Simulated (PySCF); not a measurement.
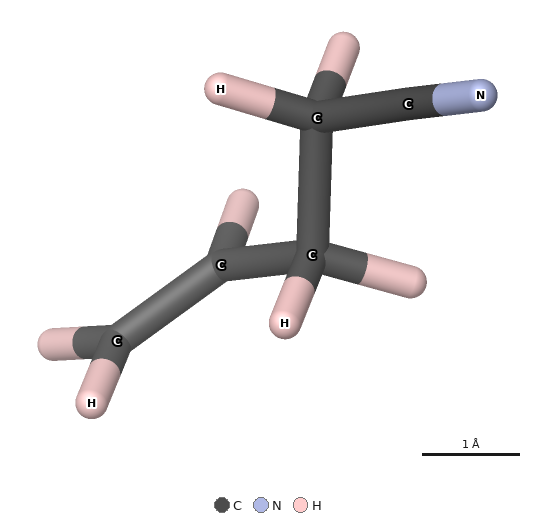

The structure as given in the input (stick view, seen at a tilt). Bond lengths as drawn: C–C 1.33 to 1.54 Å, C–H 1.09 to 1.10 Å and C–N 1.16 Å.

## Run report: C₅H₇N, NMR shielding calculation

C₅H₇N, SMILES C=CCCC#N, computed with GIAO PBE0/pcSseg-1 NMR shielding, non-relativistic, gas phase (PySCF 2.14.0).

The geometry comes from this level: PBE0-D3(BJ)/def2-SVP. Figures and captions count atoms from 1; the log counts them from 0 in places.

Input:
```
{"job": {"xc": "PBE0", "basis": "pcSseg-1", "kind": "nmr", "pop": true}, "charge": 0, "multiplicity": 1}
C     -2.224860    -0.547208     0.352351
C     -1.244828     0.203891    -0.149681
C      0.159553    -0.259523    -0.376806
C      1.167187     0.553517     0.449506
C      2.547377     0.146960     0.217098
N      3.635264    -0.192670     0.016624
H     -2.056164    -1.591310     0.634753
H     -3.233358    -0.150393     0.493248
H     -1.457567     1.246522    -0.419040
H      0.254695    -1.327190    -0.126735
H      0.419449    -0.158168    -1.444372
H      0.948239     0.448679     1.524387
H      1.080623     1.627383     0.216185
```

The first line tells a small driver script what to run in PySCF; the rest is the geometry in Å.

Launch command:
```bash
OMP_NUM_THREADS=1 python <driver script> task.json out
```

The program's output:
```
coarse grid: 10832 points
cycle   1  E = -249.0318674246  dE =  5.815e-01  |g| = 4.602e-01  |ddm| = 3.201e+00
cycle   2  E = -248.8917799315  dE =  1.401e-01  |g| = 9.306e-01  |ddm| = 1.143e+00
cycle   3  E = -249.0831157687  dE = -1.913e-01  |g| = 1.314e-01  |ddm| = 7.563e-01
cycle   4  E = -249.0871588960  dE = -4.043e-03  |g| = 3.187e-02  |ddm| = 1.127e-01
cycle   5  E = -249.0873948083  dE = -2.359e-04  |g| = 6.999e-03  |ddm| = 3.425e-02
cycle   6  E = -249.0874071456  dE = -1.234e-05  |g| = 1.037e-03  |ddm| = 7.392e-03
cycle   7  E = -249.0874073228  dE = -1.772e-07  |g| = 5.464e-04  |ddm| = 1.136e-03
final grid: 104640 points
cycle   8  E = -249.1231626751  dE = -2.469e-05  |g| = 6.205e-03  |ddm| = 2.250e-02
cycle   9  E = -249.1231627296  dE = -5.452e-08  |g| = 6.268e-03  |ddm| = 1.016e-02
cycle  10  E = -249.1231729019  dE = -1.017e-05  |g| = 4.882e-04  |ddm| = 5.003e-03
cycle  11  E = -249.1231729548  dE = -5.286e-08  |g| = 1.696e-04  |ddm| = 5.559e-04
cycle  12  E = -249.1231729603  dE = -5.480e-09  |g| = 8.740e-05  |ddm| = 1.782e-04
cycle  13  E = -249.1231729620  dE = -1.724e-09  |g| = 2.839e-05  |ddm| = 6.904e-05
cycle  14  E = -249.1231729621  dE = -1.519e-10  |g| = 9.589e-06  |ddm| = 2.415e-05
```

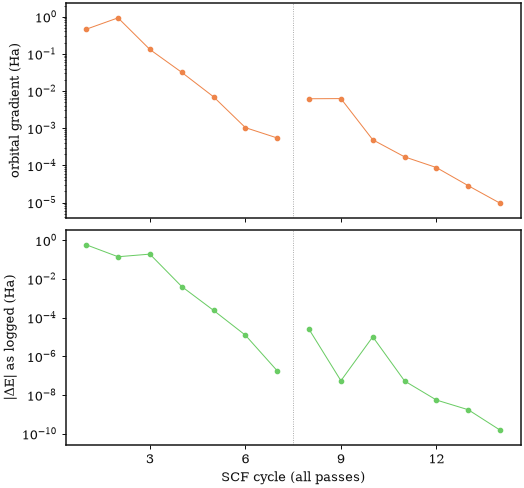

Convergence of the self-consistent field: orbital gradient and size of the energy change against the SCF cycle. The dotted line marks the change from a coarse to the final integration grid. The first 7 cycles use a coarse grid, the final grid takes over at cycle 8, and the field converges after 14 cycles in all.

```
converged SCF energy = -249.1231729621

GIAO shielding tensors (ppm)
atom      isotropic    diamagn.    paramagn.     s11        s22        s33       span
  0 C       57.955     253.874    -195.919    -56.862     76.875    153.853    210.716
  1 C       39.829     256.114    -216.285    -83.642     49.732    153.396    237.038
  2 C      148.946     247.839     -98.894    133.526    144.691    168.620     35.095
  3 C      165.636     248.651     -83.014    150.106    164.183    182.620     32.515
  4 C       60.800     258.612    -197.812    -57.609    -53.084    293.093    350.702
  5 N      -38.500     339.021    -377.521   -208.932   -207.751    301.185    510.117
  6 H       25.729      30.718      -4.989     22.267     25.226     29.696      7.429
  7 H       25.851      28.330      -2.480     23.010     24.883     29.660      6.650
  8 H       25.431      30.963      -5.532     23.219     24.666     28.408      5.190
  9 H       29.109      32.044      -2.935     25.444     29.057     32.827      7.383
 10 H       28.855      30.672      -1.816     25.022     28.251     33.293      8.271
 11 H       29.382      28.761       0.621     25.008     28.935     34.204      9.196
 12 H       29.219      28.591       0.629     24.523     28.815     34.320      9.798
```

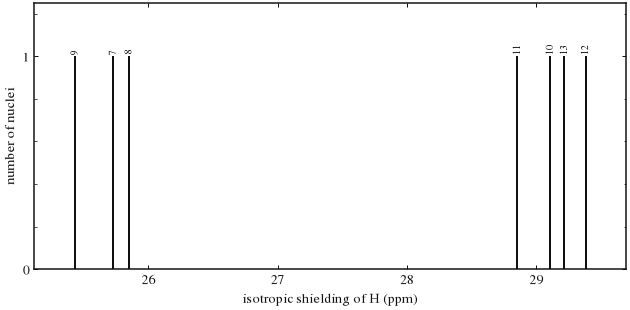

Isotropic shieldings of the hydrogen nuclei in this fixed geometry, labelled by atom number; shielding grows to the right, so chemical shift grows to the left. The least shielded is H9 (25.4 ppm), the most shielded H12 (29.4 ppm).

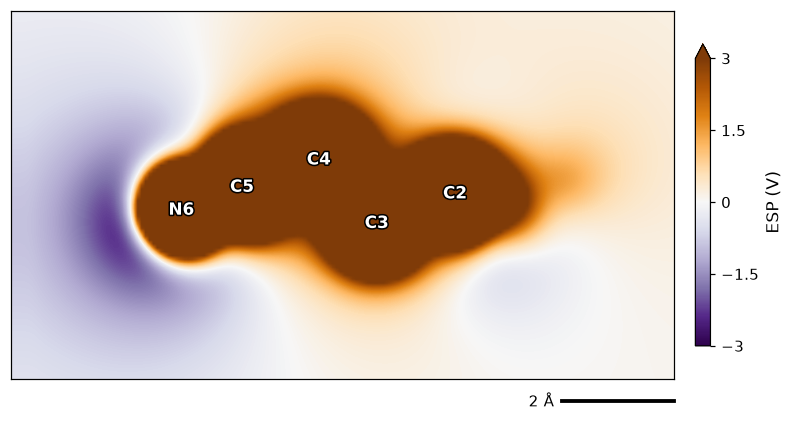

Molecular electrostatic potential on the plane of atoms C2, C3 and C4. Atoms in the plane: C and N.

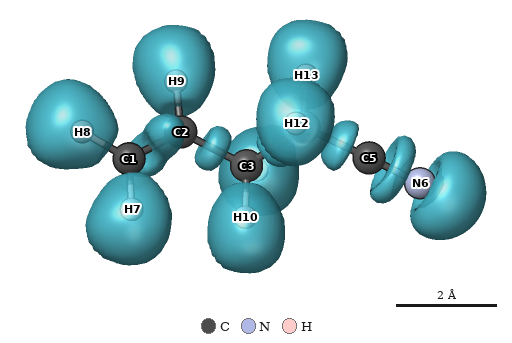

Isosurface of the ELF at 0.8 (cyan), seen face on. Only the valence region is drawn (cores and ρ < 0.01 e/Å³ removed). Along the contacts the grid gives the following. C–N (1.16 Å): the ELF peaks at about 0.85 between the atoms; a double or triple bond. C–C (1.33 Å): the ELF peaks at about 0.90 between the atoms (a multiple bond by its length, whose ELF region spreads away from the axis).

Summary:

| quantity | value |
| --- | --- |
| outcome | converged |
| total energy | −249.123173 hartree |
| HOMO | −8.00 eV |
| LUMO | −0.20 eV |
| dipole moment | 4.00 D |
| isotropic shielding, C | 39.8 to 165.6 ppm |
| isotropic shielding, N | −38.5 ppm |
| isotropic shielding, H | 25.4 to 29.4 ppm |
| hardware | 1 CPU thread, shared host |
| wall time | 15 s |
| peak memory | 0.7 GiB |

Hardware: one thread of Arm Neoverse V1. The machine was shared with other jobs.
